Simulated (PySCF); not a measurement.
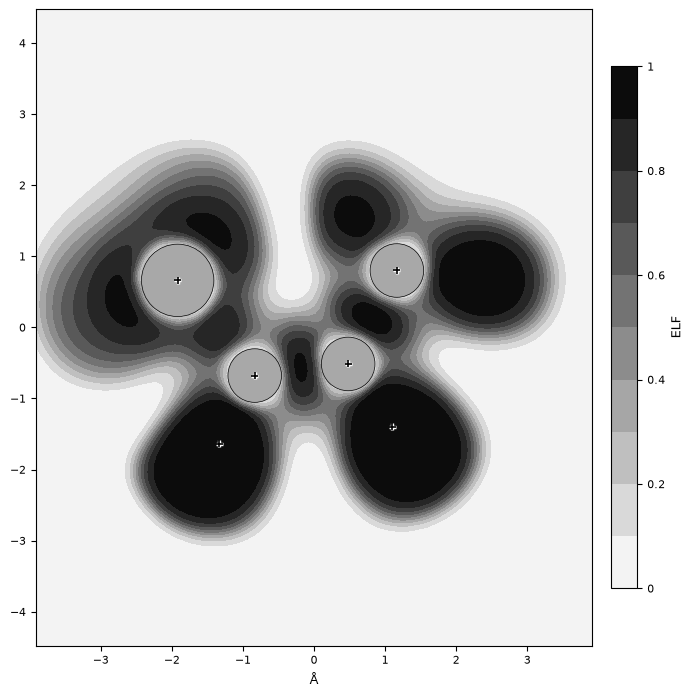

The ELF on a plane through atoms (crosses mark nuclei in the plane; grey discs cover the cores).

The calculation used PySCF, PBE0/def2-SVPD, SCF density, gas phase.

Candidates:
A. C$_{3}$H$_{7}$BO$_{2}$Si
B. C$_{3}$H$_{8}$ClPSi (SMILES P[SiH2]C/C=C\Cl)
C. C$_{4}$H$_{8}$O$_{2}$Si$_{2}$ (SMILES C#C[Si](O)(O)[SiH2]C=C)

Which system is this?

Candidate B: C$_{3}$H$_{8}$ClPSi on the plane of atoms C5, C4 and H13, which holds C, Cl and H. C–C (1.32 Å): the ELF peaks at about 0.90 between the atoms; a short, multiple covalent bond. C–Cl (1.72 Å): the ELF peaks at about 0.90 between the atoms: localised, covalent bonding.

Time and hardware: 3 timed runs behind this (TDDFT PBE0/def2-SVPD; inputs of 14 to 16 atoms) took 55 to 81 s of wall time each, on one thread of Intel Xeon at 2.7 GHz. The hosts were shared with other jobs, which can slow a run.
